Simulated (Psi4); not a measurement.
Molecule: ZnH₂O₂, SMILES [OH][Zn][OH], singlet.

```xyz
5

O     -0.7120    -0.2835    -1.6287
Zn     0.0435    -0.1803    -0.0236
O      0.8374    -0.2667     1.5637
H     -1.5543     0.1935    -1.6812
H      1.4317     0.4809     1.7301
```

Unscaled harmonic wavenumbers and double-harmonic intensities, TPSS/def2-TZVP in Psi4 1.11, at a geometry relaxed at this level, isolated molecule. Modes within 2 cm⁻¹ of each other count as one line, with their intensities summed. Lorentzian lines of 30 cm⁻¹ full width. Close modes add up in the curve.

Question: Predict the infrared spectrum.

Answer: The most intense lines lie at 733.3 cm⁻¹ (163.2 km/mol), 3746.3 cm⁻¹ (77.7 km/mol) and 151.5 cm⁻¹ (77.6 km/mol). It has no imaginary mode, so it is a minimum.

```csv
cm⁻¹,km/mol
151.5,77.6
171.1,7.6
184.2,17.4
591.0,0.3
733.3,163.2
803.4,56.0
807.2,17.2
3746.3 (×2),77.7
```

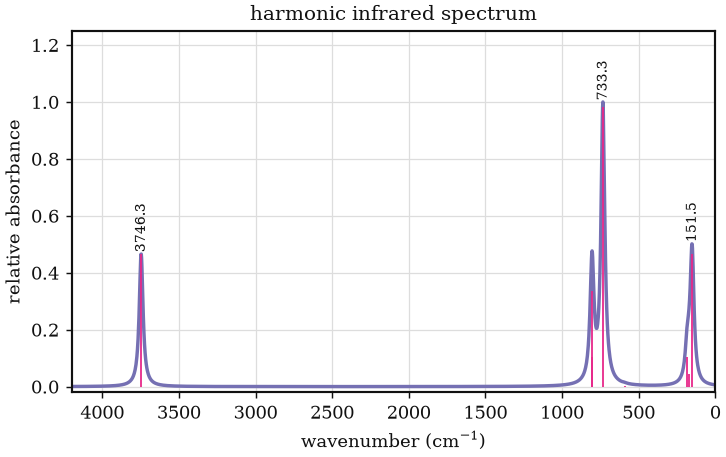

Run time: the Psi4 run behind this (5 atoms in its input) took 9 min of wall time on one thread of AMD EPYC 7R43 (Zen 3). The command was `psi4 -i h2o2zn.dat -o h2o2zn.out -n 1`. The host was shared with other jobs, which can slow a run.
